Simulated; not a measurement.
# Be2Al: which structure is lowest, part 2 of 3

2 trial structures of Be2Al are relaxed, then compared.

DFT PBE, scalar-relativistic, plane waves, PAW.

## (6) Coarse relaxation (candidate B)

Contents of input.yaml:

```yaml
crystal:
  lattice:
    - [-1.2297734154, 1.705535698, 3.6720197995]
    - [1.2297734154, -1.705535698, 3.6720197995]
    - [1.2297734154, 1.705535698, -3.6720197995]
  atoms:
    - { symbol: Be, position: [0.334, 0.334, 0.0] }
    - { symbol: Be, position: [0.666, 0.666, 0.0] }
    - { symbol: Al, position: [0.0, 0.0, 0.0] }
basis:
  ecutwfc: 420
kpoints:
  mp_grid: { grid: [8, 8, 8] }
hamiltonian:
  xc: pbe
scf:
  occupations: { method: gaussian, width: 0.1 }
  lower_state_search: "off"
output:
  forces: true
  stress: true
  eigenvalues: true
relax:
  adjacent_minimum: "off"
  f_tol: 0.04
  max_steps: 70
  cell: { stress_tol: 0.4 }
```

Launch:

```bash
dft run input.yaml --threads 1 --pin off --max-ram 2560MiB --backend cpu --events-out ev --progress --plain --runs-dir out
```

Log:

```text
Warning: RAYON_NUM_THREADS=1 ignored (pool sized by the plan → 1); use --threads N
basis.fft_grid_basis auto: the FFT boxes are laid along the combinations [[1, 0, 1], [0, 1, 1], [0, 0, 1]] of the cell's own vectors, 3.411, 2.460 and 4.231 Å long. The dense box has 24×18×30 points. Along the cell's own vectors, as sized, it would have 30×30×30, 2.08 times as many. Of the 8 symmetry operations that the crystal satisfies within crystal.symmetry.tolerance (time reversal apart; of a slab, those that keep its plane) the dense box along the cell's own vectors carries 8, and the one as laid loses 6 of those. basis.fft_grid_basis: typed keeps the cell's own vectors: state it where this run's energies or levels are differenced outside the engine with another run's, or held beside a run that keeps those vectors.
Engine: dft, aarch64-unknown-linux-gnu
Pseudopotentials: kind: paw
Pseudopotential: Be, paw, valence charge 2, recommended cutoff 420 eV (normal), Be.paw
Pseudopotential: Al, paw, valence charge 3, recommended cutoff 420 eV (normal), Al.paw
Functional definition: PBE
  parameter kappa = 0.804
  parameter beta = 0.06672455060314922
  exchange = pbe_x(kappa = kappa, mu = beta*pi^2/3)
  correlation = pbe_c(beta = beta)
Crystal: 3 atoms, lattice volume = 30.807 Å³
Basis set: ecut = 420 eV, 589 PW (Γ), FFT grids on a1+a3, a2+a3, a3, exchange–correlation on 48×36×60 points (8 copies of the dense FFT grid, shifted against one another)
Bands: 8, of which v1, the nominal top of the filled ones, is band 4 counted from 1 (3 counted from 0)
Symmetry: 8 space group operations
Space group: Immm (ITA 71), of the structure as read, at distance tolerance 3.1e-5 Å
k-points: 95 of 512
Non-local potential: Be, projectors of the file, l = 0: 2, l = 1: 2, l = 2: 1
Non-local potential: Al, projectors of the file, l = 0: 2, l = 1: 2, l = 2: 1
PAW form: soft (Blöchl's): semilocal exchange-correlation on the pseudo side does not see the compensation charge
PAW one-centre angular grid: Be, 110 points (default); XC on 64 Gauss nodes
PAW one-centre angular grid: Al, 110 points (default); XC on 64 Gauss nodes
Initial density: superposition of atomic densities (neutral atoms: chi_scale 0, normalization atom), corrected by the library's trained network
Initial wavefunctions: pseudopotential atomic-orbital guess
Functional: x = pbe(κ = 0.804, μ = 0.2195149727645171), c = pbe(β = 0.06672455060314922)
SCF iter   1: F=—  HF=-721.993325 eV  |F-HF|=—  |Δ(HF+E_count)|=         —  Δρ=1.64e-3  dr2=1.08e-3  ethr=1.77e-3  ⟨swp⟩=5.1  Hψ=6015  notcnv=0
preconditioner: auto → none  [metal: Δε(μ)=0.033 eV  Ē_g=9.736 eV  σ=0.100 eV  W_gap=0.18  n_scr=6 (ndim 8)  ℏωp=17.7 eV  f_vac=0.000  D(μ)=1.71/eV (n_scr^D=18)  sad-step TF]
SCF iter   2: F=—  HF=-721.993157 eV  |F-HF|=—  |Δ(HF+E_count)|=   1.68e-4  Δρ=9.75e-4  dr2=3.82e-4  ethr=1.55e-5  ⟨swp⟩=1.0  Hψ=1524  notcnv=0
SCF iter   3: F=—  HF=-721.993049 eV  |F-HF|=—  |Δ(HF+E_count)|=   1.07e-4  Δρ=6.27e-5  dr2=1.63e-6  ethr=5.45e-6  ⟨swp⟩=2.2  Hψ=992  notcnv=0
SCF iter   4: F=—  HF=-721.993008 eV  |F-HF|=—  |Δ(HF+E_count)|=   4.10e-5  Δρ=2.72e-5  dr2=4.61e-7  ethr=2.34e-8  ⟨swp⟩=2.2  Hψ=1042  notcnv=0
iter 5 did not close the SCF: its close was put off for the readings that it lacked (scf_convergence_deferred on its scf_iter line)
SCF iter   5: F=-721.993008 eV  HF=-721.993008 eV  |F-HF|=1.58e-9  |Δ(HF+E_count)|=   1.74e-7  Δρ=2.25e-6  dr2=2.66e-9  ethr=6.59e-9  ⟨swp⟩=2.1  Hψ=1015  notcnv=0
SCF iter   6: F=-721.993008 eV  HF=-721.993008 eV  |F-HF|=2.27e-13  |Δ(HF+E_count)|=  7.49e-10  Δρ=2.23e-7  dr2=8.16e-12  ethr=3.79e-11  ⟨swp⟩=2.5  Hψ=2731  notcnv=0
SCF 1 converged in 6 iterations: F = -721.993008 eV  dr2 = 8.16e-12
relax step   1: F+E_penalty+E_count = -721.99300826 eV  Δ(F+E_penalty+E_count) = +0.000e0 eV  max|allowed force component| = 4.699e-1 eV/Å  Δτ_max = 0.0000 Å  P = +11.957 GPa  Ω = 30.807 Å³  (6 SCF iters, dr2 threshold 1.00e-7 eV, accepted)
Crystal: 3 atoms, lattice volume = 32.909 Å³
Basis set: ecut = 420 eV, 629 PW (Γ), FFT grids on a1+a3, a2+a3, a3, exchange–correlation on 48×36×60 points (8 copies of the dense FFT grid, shifted against one another)
Initial density: handed on by an earlier stage of this run
Initial wavefunctions: those handed on with the density
iter 1 solved again at ethr=1.71e-4 eV; its pass at ethr=3.10e-3 eV (dr2=1.20e-2 eV) is discarded
SCF iter   1: F=—  HF=-722.118170 eV  |F-HF|=—  |Δ(HF+E_count)|=         —  Δρ=4.44e-3  dr2=1.21e-2  ethr=1.71e-4  ⟨swp⟩=1.0  Hψ=6761  notcnv=0
preconditioner: auto → none  [metal: Δε(μ)=0.002 eV  Ē_g=9.313 eV  σ=0.100 eV  W_gap=0.01  n_scr=6 (ndim 8)  ℏωp=17.1 eV  f_vac=0.000  D(μ)=1.54/eV (n_scr^D=10)]
SCF iter   2: F=—  HF=-722.112991 eV  |F-HF|=—  |Δ(HF+E_count)|=   5.18e-3  Δρ=1.26e-3  dr2=6.08e-4  ethr=1.71e-4  ⟨swp⟩=2.0  Hψ=1004  notcnv=0
SCF iter   3: F=—  HF=-722.112536 eV  |F-HF|=—  |Δ(HF+E_count)|=   4.55e-4  Δρ=3.80e-4  dr2=4.37e-5  ethr=8.69e-6  ⟨swp⟩=2.0  Hψ=1091  notcnv=0
SCF iter   4: F=—  HF=-722.112428 eV  |F-HF|=—  |Δ(HF+E_count)|=   1.08e-4  Δρ=7.58e-5  dr2=3.27e-6  ethr=6.24e-7  ⟨swp⟩=2.5  Hψ=1090  notcnv=0
SCF iter   5: F=-722.112426 eV  HF=-722.112426 eV  |F-HF|=2.24e-8  |Δ(HF+E_count)|=   1.77e-6  Δρ=1.78e-5  dr2=7.77e-8  ethr=4.29e-9  ⟨swp⟩=5.3  Hψ=3895  notcnv=0
SCF 2 converged in 5 iterations: F = -722.112426 eV  dr2 = 7.77e-8
relax step   2: F+E_penalty+E_count = -722.11242619 eV  Δ(F+E_penalty+E_count) = -1.194e-1 eV  max|allowed force component| = 2.068e-1 eV/Å  Δτ_max = 0.0274 Å  P = +3.370 GPa  Ω = 32.909 Å³  energy of the carried Pulay correction = -6.910e-4 eV  (5 SCF iters, dr2 threshold 3.00e-7 eV, accepted)
Crystal: 3 atoms, lattice volume = 33.814 Å³
Basis set: ecut = 420 eV, 661 PW (Γ), FFT grids on a1+a3, a2+a3, a3, exchange–correlation on 48×36×60 points (8 copies of the dense FFT grid, shifted against one another)
iter 1 solved again at ethr=9.40e-5 eV; its pass at ethr=3.10e-3 eV (dr2=6.58e-3 eV) is discarded
SCF iter   1: F=—  HF=-722.134775 eV  |F-HF|=—  |Δ(HF+E_count)|=         —  Δρ=3.08e-3  dr2=6.63e-3  ethr=9.40e-5  ⟨swp⟩=1.0  Hψ=6646  notcnv=0
preconditioner: auto → none  [metal: Δε(μ)=0.012 eV  Ē_g=9.132 eV  σ=0.100 eV  W_gap=0.07  n_scr=6 (ndim 8)  ℏωp=16.9 eV  f_vac=0.000  D(μ)=1.50/eV (n_scr^D=10)]
SCF iter   2: F=—  HF=-722.132453 eV  |F-HF|=—  |Δ(HF+E_count)|=   2.32e-3  Δρ=7.93e-4  dr2=2.78e-4  ethr=9.40e-5  ⟨swp⟩=2.0  Hψ=992  notcnv=0
SCF iter   3: F=—  HF=-722.132292 eV  |F-HF|=—  |Δ(HF+E_count)|=   1.61e-4  Δρ=3.20e-4  dr2=3.13e-5  ethr=3.98e-6  ⟨swp⟩=2.0  Hψ=1055  notcnv=0
SCF iter   4: F=—  HF=-722.132274 eV  |F-HF|=—  |Δ(HF+E_count)|=   1.76e-5  Δρ=4.97e-5  dr2=6.80e-7  ethr=4.47e-7  ⟨swp⟩=2.0  Hψ=1020  notcnv=0
SCF iter   5: F=-722.132274 eV  HF=-722.132274 eV  |F-HF|=2.12e-9  |Δ(HF+E_count)|=   3.45e-7  Δρ=1.03e-5  dr2=2.09e-8  ethr=4.29e-9  ⟨swp⟩=5.0  Hψ=3772  notcnv=0
SCF 3 converged in 5 iterations: F = -722.132274 eV  dr2 = 2.09e-8
relax step   3: F+E_penalty+E_count = -722.13227404 eV  Δ(F+E_penalty+E_count) = -1.985e-2 eV  max|allowed force component| = 8.349e-2 eV/Å  Δτ_max = 0.0238 Å  P = +0.349 GPa  Ω = 33.814 Å³  energy of the carried Pulay correction = -9.746e-4 eV  (5 SCF iters, dr2 threshold 3.00e-7 eV, accepted)
[... from here on, the SCF cycles and remarks between the steps are left out ...]
relax step   4: F+E_penalty+E_count = -722.13613041 eV  Δ(F+E_penalty+E_count) = -3.856e-3 eV  max|allowed force component| = 4.693e-2 eV/Å  Δτ_max = 0.0192 Å  P = -0.242 GPa  Ω = 33.957 Å³  energy of the carried Pulay correction = -1.019e-3 eV  (5 SCF iters, dr2 threshold 3.00e-7 eV, accepted)
relax step   5: F+E_penalty+E_count = -722.12281016 eV  Δ(F+E_penalty+E_count) = +1.332e-2 eV  max|allowed force component| = 3.791e-1 eV/Å  Δτ_max = 0.1171 Å  P = -0.631 GPa  Ω = 34.044 Å³  energy of the carried Pulay correction = -1.046e-3 eV  (6 SCF iters, dr2 threshold 3.00e-7 eV, rejected (line search))
relax step   6: F+E_penalty+E_count = -722.14414247 eV  Δ(F+E_penalty+E_count) = -8.012e-3 eV  max|allowed force component| = 3.929e-2 eV/Å  Δτ_max = 0.0279 Å  P = -0.405 GPa  Ω = 33.953 Å³  energy of the carried Pulay correction = -1.018e-3 eV  (7 SCF iters, accepted)
relax step   7: F+E_penalty+E_count = -722.15130540 eV  Δ(F+E_penalty+E_count) = -7.163e-3 eV  max|allowed force component| = 5.962e-2 eV/Å  Δτ_max = 0.0346 Å  P = -0.386 GPa  Ω = 33.923 Å³  energy of the carried Pulay correction = -1.008e-3 eV  (5 SCF iters, dr2 threshold 3.00e-7 eV, accepted)
relax step   8: F+E_penalty+E_count = -722.16147727 eV  Δ(F+E_penalty+E_count) = -1.017e-2 eV  max|allowed force component| = 2.027e-2 eV/Å  Δτ_max = 0.0094 Å  P = -0.110 GPa  Ω = 33.813 Å³  energy of the carried Pulay correction = -9.744e-4 eV  (5 SCF iters, dr2 threshold 3.00e-7 eV, accepted)
relax step   9: F+E_penalty+E_count = -722.16432218 eV  Δ(F+E_penalty+E_count) = -2.845e-3 eV  max|allowed force component| = 9.068e-2 eV/Å  Δτ_max = 0.0103 Å  P = +0.435 GPa  Ω = 33.732 Å³  energy of the carried Pulay correction = -9.493e-4 eV  (4 SCF iters, dr2 threshold 3.00e-7 eV, accepted)
relax step  10: F+E_penalty+E_count = -722.16602160 eV  Δ(F+E_penalty+E_count) = -1.699e-3 eV  max|allowed force component| = 3.627e-4 eV/Å  Δτ_max = 0.0153 Å  P = +0.141 GPa  Ω = 33.828 Å³  energy of the carried Pulay correction = -9.791e-4 eV  (4 SCF iters, dr2 threshold 3.00e-7 eV, accepted)
relax step  11: F+E_penalty+E_count = -722.16830261 eV  Δ(F+E_penalty+E_count) = -2.281e-3 eV  max|allowed force component| = 1.237e-3 eV/Å  Δτ_max = 0.0000 Å  P = +0.228 GPa  Ω = 33.828 Å³  stress off target by 4.78e-1 GPa  SCF on the basis re-selected at this cell (its energy is not comparable with the rows above)  (4 SCF iters)
relax step  12: F+E_penalty+E_count = -722.16846907 eV  Δ(F+E_penalty+E_count) = -1.665e-4 eV  max|allowed force component| = 1.976e-4 eV/Å  Δτ_max = 0.0044 Å  P = -0.076 GPa  Ω = 33.965 Å³  energy of the carried Pulay correction = -5.679e-5 eV  (4 SCF iters, dr2 threshold 3.00e-7 eV, accepted)
iter 1 solved again at ethr=1.02e-8 eV; its pass at ethr=3.10e-3 eV (dr2=7.11e-7 eV) is discarded
SCF iter   1: F=—  HF=-722.168501 eV  |F-HF|=—  |Δ(HF+E_count)|=         —  Δρ=1.16e-5  dr2=3.92e-8  ethr=1.02e-8  ⟨swp⟩=3.0  Hψ=8141  notcnv=0
preconditioner: auto → none  [metal: Δε(μ)=0.017 eV  Ē_g=9.148 eV  σ=0.100 eV  W_gap=0.10  n_scr=6 (ndim 8)  ℏωp=16.9 eV  f_vac=0.000  D(μ)=0.89/eV (n_scr^D=6)]
SCF iter   2: F=—  HF=-722.168532 eV  |F-HF|=—  |Δ(HF+E_count)|=   3.13e-5  Δρ=5.87e-6  dr2=5.21e-9  ethr=5.60e-10  ⟨swp⟩=2.0  Hψ=1093  notcnv=0
SCF iter   3: F=-722.168532 eV  HF=-722.168532 eV  |F-HF|=1.21e-9  |Δ(HF+E_count)|=   3.97e-9  Δρ=2.73e-6  dr2=9.95e-10  ethr=2.74e-11  ⟨swp⟩=4.4  Hψ=2444  notcnv=0
SCF 13 converged in 3 iterations: F = -722.168532 eV  dr2 = 9.95e-10
relax step  13: F+E_penalty+E_count = -722.16853249 eV  Δ(F+E_penalty+E_count) = -6.342e-5 eV  max|allowed force component| = 5.971e-5 eV/Å  Δτ_max = 0.0000 Å  P = -0.076 GPa  Ω = 33.965 Å³  stress off target by 2.58e-1 GPa  SCF on the basis re-selected at this cell (its energy is not comparable with the rows above)  (3 SCF iters)
basis re-selected at this cell: Δ(F+E_penalty+E_count) = -6.342e-5 eV, ΔP = -0.001 GPa vs the last step (what re-selecting the basis moved, of the pressure what is left beyond the Pulay correction that the steps carried, after the strain that the cell walked since its last selection, with what the two solves' SCF thresholds leave and, on support functions, any second-order correction that the steps lacked; it is no measure of the basis error at this ecutwfc). This SCF's stress stands 2.58e-1 GPa from its target on what of the cell is left free (relax.cell.stress_tol is 4.00e-1 GPa) and its largest allowed force component is 5.97e-5 eV/Å (relax.f_tol is 4.00e-2 eV/Å): within both
SCF converged after 3 iterations
Free energy (F): -722.168532 eV
Harris-Foulkes:  -722.168532 eV  (|F-HF|=1.21e-9)
Internal energy: -722.164081 eV  (E = F + TS)
E sigma→0 (E₀):  -722.166307 eV
Entropy (-TS):   -0.004451 eV (-1.484 meV/atom)
Fermi energy:    7.540565 eV
--- Per-component energies (eV) ---
  E_band       = 21.336665
  E_kinetic    = 61.920562
  E_local      = 14.955918  (includes V_loc(G=0)·N_el)
  E_nonlocal   = 19.637993
  E_hartree    = 0.365445
  E_xc         = -78.308169
  E_vxc        = -69.299615  (∫ρ·V_xc dr)
  E_paw        = -586.575547  (= ΣΔE_a)
  E_vpaw       = -6.609066  (= ΣTr[D̂ρ^β])
  E_aug_tail   = -0.000004  (compensation charges beyond the density's cutoff)
  E_ewald      = -154.160278
  E_smearing   = -0.004451  (= −TS)
  E_closure    = 0.000000  (closes the sum)
  Σ components = -722.168532   (vs F -722.168532, Δ=0.00e0)
--- Forces (eV/Å), atoms counted from 1 ---
  atom   1  Be     0.00000000     0.00000000     0.00005971
  atom   2  Be     0.00000000     0.00000000    -0.00005971
  atom   3  Al     0.00000000     0.00000000     0.00000000
  max |Σ_I F_I| component: 6.78e-21 eV/Å
--- Stress (GPa, compression-positive) ---
        0.093408       0.000000       0.000000
        0.000000      -0.257679       0.000000
        0.000000       0.000000      -0.063820
  P = ⅓ Tr σ = -0.0760 GPa (-0.760 kbar)
--- Band table (eV; the first three rows and the last of 95) ---
  k-point 0: bands = ["-3.4497", "4.2544", "4.8516", "7.5813", "9.4187", "11.3347", "13.1252", "16.1702"]
  k-point 1: bands = ["-2.9436", "4.6020", "5.2552", "7.1063", "7.8910", "13.3796", "13.5641", "15.4748"]
  k-point 2: bands = ["-1.4391", "5.3059", "6.0391", "6.6912", "6.9563", "11.6108", "12.3676", "14.6642"]
  k-point 94: bands = ["-1.8518", "-0.9511", "6.2064", "10.0695", "13.0113", "14.5758", "14.6080", "15.3472"]
--- Relaxed structure (11 steps of the walk, 10 accepted, 2 SCFs on fresh bases) ---
  F+E_penalty+E_count = -722.16853249 eV   max|allowed force component| = 5.971e-5 eV/Å   (the final SCF, on the basis selected at the relaxed cell)
  cell:  # Å, volume = 33.9654 Å³
    - [-1.2492164962183332, 1.6939664051609162, 4.012672365251306]
    - [1.2492164962183332, -1.6939664051609162, 4.012672365251306]
    - [1.2492164962183332, 1.6939664051609162, -4.012672365251306]
  atoms:
    - { symbol: Be, position: [0.3133425376681671, 0.3133425376681671, -3.5235387318903494e-33] }
    - { symbol: Be, position: [0.6866574623318329, 0.6866574623318329, -4.23096923884883e-33] }
    - { symbol: Al, position: [1.5747223332991605e-19, 1.5747223332991548e-19, -6.4653851128173575e-34] }
```

Run time: 25 s. Hardware: 1 thread of Arm Neoverse V1, shared host; peak memory 0.32 GiB.

Relaxation path:

| step | energy from step 1 (eV/cell) | largest force component (eV/Å) | pressure (GPa) | volume (Å³) |
| --- | --- | --- | --- | --- |
| 1 | 0.0000 | 0.4699 | 11.96 | 30.81 |
| 2 | -0.1194 | 0.2068 | 3.37 | 32.91 |
| 3 | -0.1393 | 0.0835 | 0.35 | 33.81 |
| 4 | -0.1431 | 0.0469 | -0.24 | 33.96 |
| 5 | -0.1298 | 0.3791 | -0.63 | 34.04 |
| 6 | -0.1511 | 0.0393 | -0.41 | 33.95 |
| 7 | -0.1583 | 0.0596 | -0.39 | 33.92 |
| 8 | -0.1685 | 0.0203 | -0.11 | 33.81 |
| 9 | -0.1713 | 0.0907 | 0.43 | 33.73 |
| 10 | -0.1730 | 0.0004 | 0.14 | 33.83 |
| 11 | -0.1753 | 0.0012 | 0.23 | 33.83 |
| 12 | -0.1755 | 0.0002 | -0.08 | 33.97 |
| 13 | -0.1755 | 0.0001 | -0.08 | 33.97 |

Step 1 is the start. Steps 11, 13 each repeat the geometry before them on a plane-wave basis chosen anew, so the energy can jump there without any move. Step 5 was tried and not accepted.

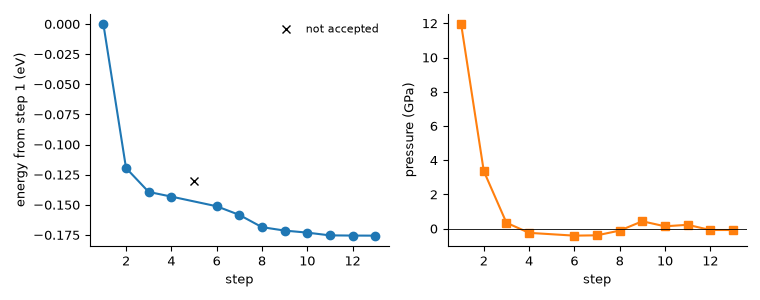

Energy and pressure along the relaxation.

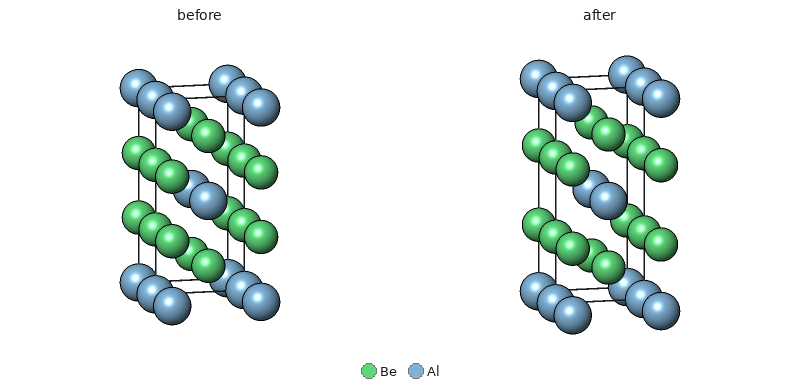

The structure before (left) and after (right) the relaxation, drawn at the same scale.

Lengths and angles in the start's conventional setting:

|  | before | after | change |
| --- | --- | --- | --- |
| a (Å) | 2.460 | 2.498 | +1.6 % |
| b (Å) | 3.411 | 3.388 | -0.7 % |
| c (Å) | 7.344 | 8.025 | +9.3 % |
| volume (Å³/atom) | 10.27 | 11.32 | +10.3 % |
| shortest distance (Å) | 2.431 | 2.337 | -3.8 % |
| space group (0.01 Å) | Immm | Immm | same |

Forces and stress were held to the start's 8 operations: a distortion of lower symmetry was not tested.

(Part 2 of 3 ends here.)
